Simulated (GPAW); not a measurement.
# Ballistic transport through a K chain with a Ti atom bridging one bond, cheap and dear, part 2 of 2

Aim: T(E), conductance and thermopower of a K chain with a Ti atom bridging one bond, and what cheaper settings cost in accuracy.

GPAW 26.7.0; GPAW LCAO, PAW setups; Landauer transmission from Green's functions with principal layers (ASE), zero bias.

So far, transmission at the Fermi level (one spin): step 2 (GPAW, dzp, PBE, GPAW) 0.722; step 3 (basis szp(dzp), PBE, GPAW) 0.0523; step 4 (basis sz(dzp), PBE, GPAW) 0.879; step 5 (LDA) 0.810.

**8. Density threshold 1e-06: conv = 1e-06**

The Hamiltonian is taken from the last density. The density threshold is one of the tests that end the cycle; the energy must settle too, so a loose value may not be the test that decides.

This step: GPAW LCAO, PAW setups; Landauer transmission from Green's functions with principal layers (ASE), zero bias (GPAW 26.7.0).

run.py

```python
import json
import numpy as np
from ase import Atoms
from ase.transport.calculators import TransportCalculator
from gpaw import GPAW, FermiDirac
from gpaw.lcao.tools import get_lcao_hamiltonian
from scipy.linalg import eigh

# The junction with lead layers at both ends, along the third cell vector
device = Atoms(
    ['K', 'K', 'K', 'K', 'K', 'Ti', 'K', 'K', 'K', 'K', 'K'],
    positions=[
        [4.50000, 4.50000, 2.05000],
        [4.50000, 4.50000, 6.15000],
        [4.50000, 4.50000, 10.25000],
        [4.50000, 4.50000, 14.35000],
        [4.50000, 4.50000, 18.45000],
        [6.78188, 4.50000, 20.60000],
        [4.50000, 4.50000, 22.75000],
        [4.50000, 4.50000, 26.85000],
        [4.50000, 4.50000, 30.95000],
        [4.50000, 4.50000, 35.05000],
        [4.50000, 4.50000, 39.15000]],
    cell=[[9.0, 0.0, 0.0], [0.0, 9.0, 0.0], [0.0, 0.0, 41.2]],
    pbc=True)

# One principal layer of the lead: the first 3 atoms of the device
lead = Atoms(
    ['K', 'K', 'K'],
    positions=[
        [4.50000, 4.50000, 2.05000],
        [4.50000, 4.50000, 6.15000],
        [4.50000, 4.50000, 10.25000]],
    cell=[[9.0, 0.0, 0.0], [0.0, 9.0, 0.0], [0.0, 0.0, 12.3]],
    pbc=True)

settings = dict(mode='lcao', basis='dzp', xc='PBE', h=0.2,
                occupations=FermiDirac(0.1), maxiter=250,
                mixer=dict(beta=0.1, nmaxold=8, weight=100.0),
                convergence=dict(density=1e-06))
energies = np.arange(-2, 2 + 1e-9, 0.05)
eta = 0.0001
n1, n2 = 1, 1
# k and -k transmit alike, so half of the mesh across the current serves
mesh = [(i, j) for i in range(n1) for j in range(n2) if (i, j) <= (-i % n1, -j % n2)]
weights = np.array([1 if (i, j) == (-i % n1, -j % n2) else 2 for i, j in mesh]) / (n1 * n2)

# [... helper functions left out ...]
fermi_lead = ground_state(lead, (1, 1, 9), 'lead.txt')
fermi_device = ground_state(device, (1, 1, 2), 'device.txt')
# [... loop over the mesh left out, but for ...]
        # Shift the lead onto the potential of the device's first layer
        shift = ((H[:, 0, 0] - H0[:, 0, 0]) / S0[0, 0]).real.mean()
# [...]
kT = 8.617333e-5 * 300
bias = [0.1, 0.2, 0.5, 1.0, 1.5, 2.0]
# [... integrals and printing left out ...]
```

The run is started by

```
$ OMP_NUM_THREADS=1 OPENBLAS_NUM_THREADS=1 python run.py
```

Log:

```text
basis functions: device 219, principal layer 57
Fermi level: lead -1.7160 eV, device -1.6135 eV; lead shifted by -0.0023 eV
largest coupling past the next layer 3.36e-07 eV, largest misfit of the first layer 0.017 eV
  E-E_F (eV)   T (one spin)  [channel counts left out]
    -2.000    4.8351e-11
    -1.950    4.6751e-11
    -1.900    5.5881e-11
    -1.850    4.9938e-11
    -1.800    4.9033e-11
    -1.750    4.8512e-11
    -1.700    4.8102e-11
    -1.650    4.7740e-11
    -1.600    4.7403e-11
    -1.550    4.7083e-11
    -1.500    4.6774e-11
    -1.450    4.6477e-11
    -1.400    4.6193e-11
    -1.350    4.5923e-11
    -1.300    4.5671e-11
    -1.250    4.5444e-11
[...]
1.650    1.8154e-01
     1.700    2.2345e-01
     1.750    2.2505e-01
     1.800    2.2901e-01
     1.850    2.7615e-01
     1.900    4.1227e-01
     1.950    6.6440e-01
     2.000    1.0420e+00
conductance at 300 K: 0.66594 G0 a cell; thermopower 19.17 uV/K
current from the zero-bias T(E) at 0.1 V: 5.0788 uA
current from the zero-bias T(E) at 0.2 V: 9.91 uA
current from the zero-bias T(E) at 0.5 V: 23.593 uA
current from the zero-bias T(E) at 1.0 V: 40.767 uA
current from the zero-bias T(E) at 1.5 V: 46.081 uA
current from the zero-bias T(E) at 2.0 V: 49.391 uA
```

Wall time 3.4 min (1 thread of Arm Neoverse V1, shared host); peak memory 1.4 GiB.

Numbers from this step:

| Item | Value |
| --- | --- |
| conductance | 0.6659 G₀ |
| largest coupling past the next principal layer | 3.36e-7 eV |
| largest misfit of the first principal layer | 0.01743 eV |
| shift that aligns the lead | -0.002349 eV |
| transmission at the Fermi level (one spin) | 0.7226 |

One spin. Transmission, zone mean against energy, zero at the Fermi level:

```
energy (eV)  transmission, zone mean
    -2.0000                  4.8e-11
    -1.7500                  4.9e-11
    -1.5000                  4.7e-11
    -1.2500                  4.5e-11
    -1.0000                  4.5e-11
    -0.7500                  5.0e-11
    -0.5000                    0.525
    -0.2500                    0.715
    -0.1000                    0.754
     0.0000                    0.723
     0.1500                    0.913
     0.2500                   0.0255
     0.4000                    0.327
     0.5000                    0.258
     0.7500                   8.4e-6
     1.0000                    0.449
     1.2000                    0.985
     1.2500                    0.954
     1.5000                  0.00200
     1.7500                    0.225
     2.0000                     1.04
```

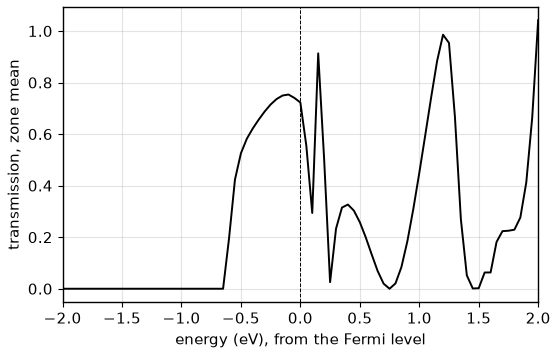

Transmission, zone mean against energy.

Not self-consistent under bias; the bias window is split evenly. Table of current through one cell, from the zero-bias transmission by bias:

```
bias (V)  current through one cell, from the zero-bias transmission (μA)
   0.100                                                            5.08
   0.200                                                            9.91
   0.500                                                            23.6
   1.000                                                            40.8
   1.500                                                            46.1
   2.000                                                            49.4
```

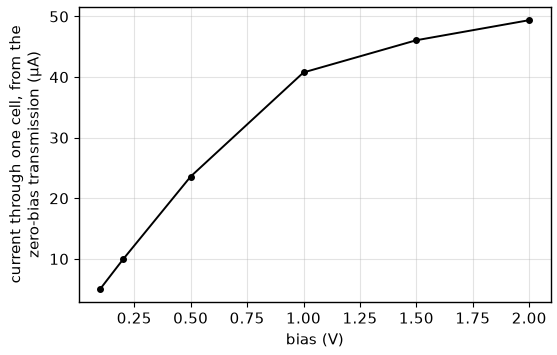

Current through one cell, from the zero-bias transmission against bias.

The transmission of the three most open eigenchannels by energy, zero at the Fermi level:

```
energy (eV)  channel 1  channel 2  channel 3
     -1.000    4.5e-11          0          0
     -0.500      0.525    3.0e-11          0
      0.000      0.723    1.5e-10          0
      0.500      0.258    2.8e-11          0
      1.000      0.449    2.0e-11          0
      1.500    0.00200     1.0e-8    1.7e-11
      2.000      0.716      0.326     5.3e-6
```

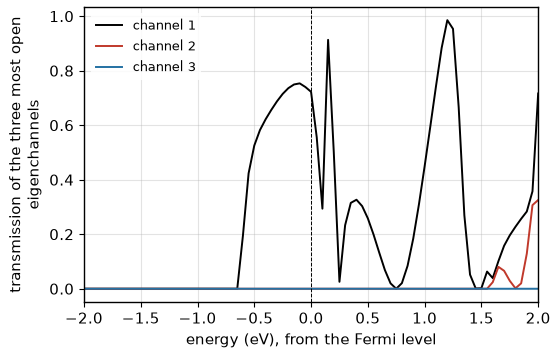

Transmission of the three most open eigenchannels against energy.

The conductance equals that of the dzp run to 0.2 %.

**9. A second varied run**

A last run, with other settings again.

run.py, as its differences from that of step 8:

```diff
@@ -37,5 +37,5 @@
 settings = dict(mode='lcao', basis='dzp', xc='PBE', h=0.2,
-                occupations=FermiDirac(0.1), maxiter=250,
+                occupations=FermiDirac(1.0), maxiter=75,
                 mixer=dict(beta=0.1, nmaxold=8, weight=100.0),
-                convergence=dict(density=1e-06))
+                convergence=dict(density=0.0001))
 energies = np.arange(-2, 2 + 1e-9, 0.05)
```

Log:

```text
basis functions: device 219, principal layer 57
Fermi level: lead -1.5764 eV, device -1.8183 eV; lead shifted by 0.1605 eV
largest coupling past the next layer 3.36e-07 eV, largest misfit of the first layer 0.067 eV
  E-E_F (eV)   T (one spin)  [channel counts left out]
    -2.000    6.3659e-12
    -1.950    6.2992e-12
    -1.900    6.2317e-12
    -1.850    6.1633e-12
    -1.800    6.0938e-12
    -1.750    6.0230e-12
    -1.700    5.9503e-12
    -1.650    5.8750e-12
    -1.600    5.7956e-12
    -1.550    5.7090e-12
    -1.500    5.6067e-12
    -1.450    5.4592e-12
    -1.400    5.0232e-12
    -1.350    6.2480e-12
    -1.300    5.6850e-12
    -1.250    5.5282e-12
[...]
1.650    6.4910e-02
     1.700    7.9887e-01
     1.750    8.5547e-01
     1.800    9.9262e-01
     1.850    1.0495e+00
     1.900    8.8365e-01
     1.950    1.1283e+00
     2.000    7.3728e-01
conductance at 300 K: 0.5031 G0 a cell; thermopower -9.903 uV/K
current from the zero-bias T(E) at 0.1 V: 3.8819 uA
current from the zero-bias T(E) at 0.2 V: 7.6741 uA
current from the zero-bias T(E) at 0.5 V: 18.19 uA
current from the zero-bias T(E) at 1.0 V: 35.732 uA
current from the zero-bias T(E) at 1.5 V: 51.676 uA
current from the zero-bias T(E) at 2.0 V: 63.201 uA
```

It took 2.1 min on 1 thread; peak memory 1.4 GiB.

The run finished. A setting was moved off its sound value on purpose, so it serves as a test and not as the result.

The fault put into the input: a smearing of electronvolts (width = 1.0).

Side by side:

```
                                           quantity  this run   sound run  difference
                                   conductance (G₀)   0.50310     0.66568      -0.163
largest coupling past the next principal layer (eV)  3.361e-7    3.359e-7     2.5e-10
   largest misfit of the first principal layer (eV)  0.067260    0.017964      0.0493
                    shift that aligns the lead (eV)   0.16053  -0.0018473       0.162
         transmission at the Fermi level (one spin)   0.51034     0.72232      -0.212
```

The two runs differ clearly in the shift that aligns the lead: 0.161 eV against -0.00185 eV.

**10. Summary of results**

```yaml
conductance: 0.666 G₀
transmission_at_the_fermi_level_mean_of_the_spins: 0.722
```

**Reading.** In the dzp basis the junction conducts 0.666 G₀ at 300 K, with T = 0.722 a spin at the Fermi level; no smaller basis tried comes within 10 % of that conductance. At the Fermi level one eigenchannel carries the current (0.72). Measured against the first run (dzp), the nearest curve is that of dzp-LDA (r.m.s. 0.14) and the farthest that of szp (0.19). Over the compared runs wall time goes from 93 s (sz) to 165 s (dzp), on a shared host. The geometry was built from estimated bond lengths and not relaxed, so the numbers describe this model structure. The run had no spin polarisation, so a magnetic state, which chains and small molecules with open shells often have, wasn't tested. An evenly spaced straight chain is an idealisation: free chains tend to dimerise, zigzag or, where a band edge lies near the Fermi level, turn magnetic. The currents use the zero-bias T(E) throughout, which holds only while the bias is small against the distance to the nearest feature. Within about eight thermal energies of the Fermi level ln T(E) bends sharply from one computed energy to the next, or the lead's channel count changes, so the thermal averages, above all the thermopower, rest on an interpolation that may be rough.

[Logs are printed without paths, hosts, clocks, repeated set-up lines and the standing remarks that a program may print on its own settings, such as how far it seeks lower states.]

[Hosts, paths, dates, database ids (printed as entryN), source tags and the programs' standing remarks are cut or masked in the printed files.]
